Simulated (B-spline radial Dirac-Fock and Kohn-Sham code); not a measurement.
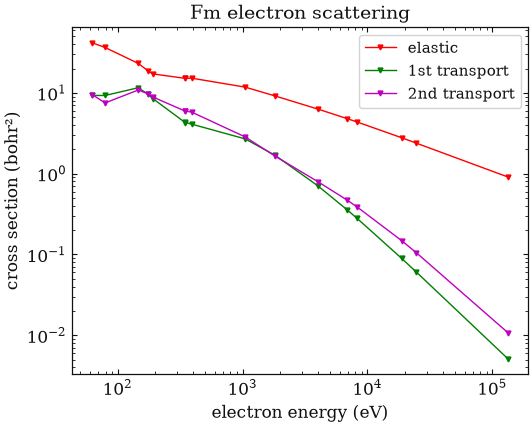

Integrated elastic and transport cross sections for electrons against energy. The figure is for neutral Fm. Computed with a radial B-spline solver: Dirac partial waves in the static Dirac–Fock field with Furness–McCarthy exchange, no polarisation or absorption.

Why does the transport cross section fall faster?

It weights each event by 1 − cos θ, and fast electrons are deflected by small angles: at 133 keV it is 180 times smaller than the elastic one.

What are the elastic and first transport cross sections at 391 eV?

15.2 and 4.10 bohr².
